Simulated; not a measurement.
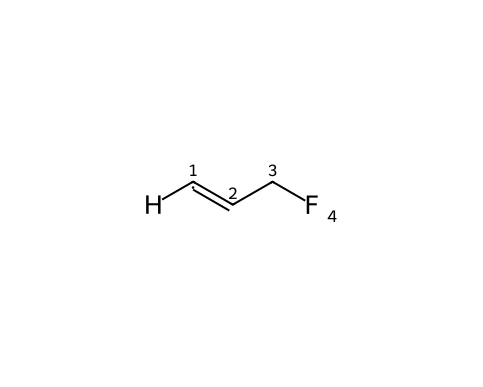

Skeletal drawing with numbered atoms; wedges and dashes mark any stereocentres. The configuration is that of a computed structure (PBE0-D4/def2-TZVP).

Question: What are the Cahn–Ingold–Prelog descriptors?

Answer: C1=C2: E.

Question: Write the isomeric SMILES.

Answer: [H]/[C]=C/CF

Timing: the PBE0-D4/def2-TZVP relaxation behind this (8 atoms in its input) took 39 s of wall time on 2 threads of AMD EPYC 7R13. The host was shared with other jobs. The program was a development build.
